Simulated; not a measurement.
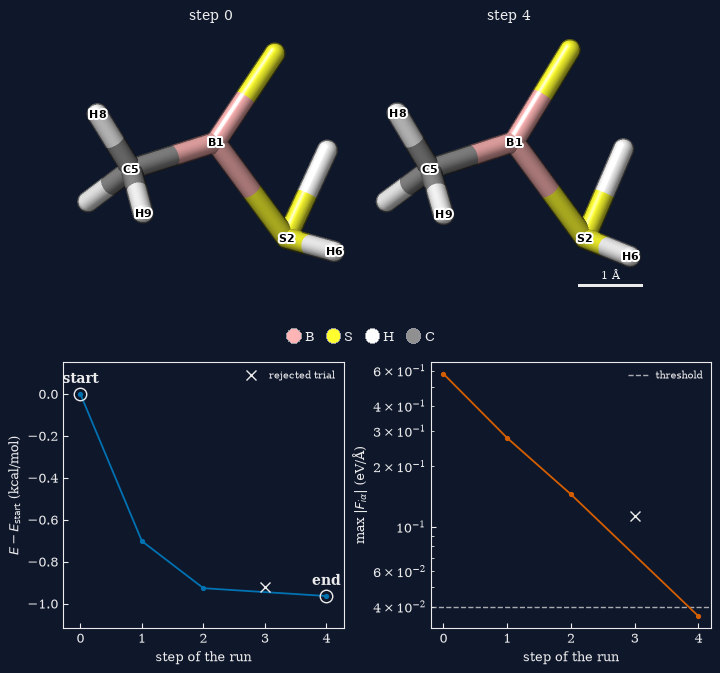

First and last geometry of a constrained relaxation of CH5BS2, with the history of the run. A stick model, seen at a tilt.

The reaction that was planned forms S2–H4 and breaks B1–S2, S3–H4 (atoms numbered from 1 in input order).

All numbers below come from RKS PBE0-D4/def2-SVP. Settings: held fixed: the distance between atoms 2 (S) and 4 (H), the distance between atoms 1 (B) and 2 (S), the distance between atoms 3 (S) and 4 (H), counting from 1; force threshold 0.04 eV/Å; at most 150 steps.

Question: What do the curves and the structures tell?

Answer: It converged. An H atom moves most after the best rigid fit: 0.091 Å. By element the largest moves are H 0.091 Å, S 0.083 Å, C 0.018 Å, B 0.018 Å. Near-neighbour distances that change, for instance: H–S 1.333 → 1.354 Å, B–S 1.704 → 1.722 Å, C–H 1.088 → 1.100 Å. Among the angles between lasting bonds that change: H–S–H 90.9° → 94.1°, B–S–H 67.9° → 65.4°. After 3 accepted moves (4 points after the start) the energy has fallen by 0.96 kcal/mol. Largest force component left free by the constraints: 0.58 eV/Å at the start, 0.036 eV/Å at the end. The line search rejected the trial step at point 3 of the run, counted from 0.

```csv
step,"E − E(0), kcal/mol","largest force component, eV/Å",note
0,0.00,0.5783,
1,-0.70,0.2772,
2,-0.93,0.1452,
3,-0.92,0.1139,rejected
4,-0.96,0.0359,
```

The PBE0-D4/def2-SVP run behind this (9 atoms in its input) took 6 s (wall time) on 4 threads of Arm Neoverse V2. The command was `dft run in.yaml --threads 4 --pin off --events-out ev --progress --plain --max-ram 9574MiB`. The host was shared, and the program was a development build.
